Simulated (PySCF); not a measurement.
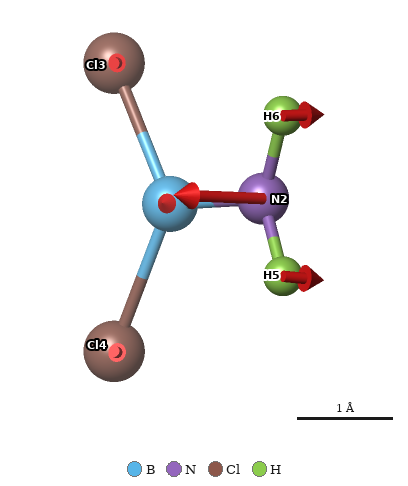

This is a relaxation of BNH₂Cl₂. The starting structure is drawn; red arrows show the displacements, 10 times their true length. The two geometries are superimposed by the best rigid fit.

The picture is a ball-and-stick view, seen from a free direction.

It is one of the separated reactants of a reaction.

Theory: RKS PBE0-D4/def2-TZVP, density fitting (PySCF). 

What happened in the run?

After 7 geometry steps the energy has fallen by 0.042 eV. The largest move after the best rigid fit is that of the N atom, 0.12 Å. By element the largest moves are N 0.12 Å, H 0.05 Å, B 0.02 Å, Cl 0.02 Å. Among the contacts that change: B–N 1.405 → 1.384 Å, B–Cl 1.750 → 1.761 Å. Among the angles between lasting bonds that change: B–N–H 120.3° → 122.3°.

Cost: a run of the PBE0-D4/def2-TZVP relaxation behind this (6 atoms in its input) took 47 s of wall time on 4 threads of Arm Neoverse V2. The host was shared with other jobs, which can slow a run.
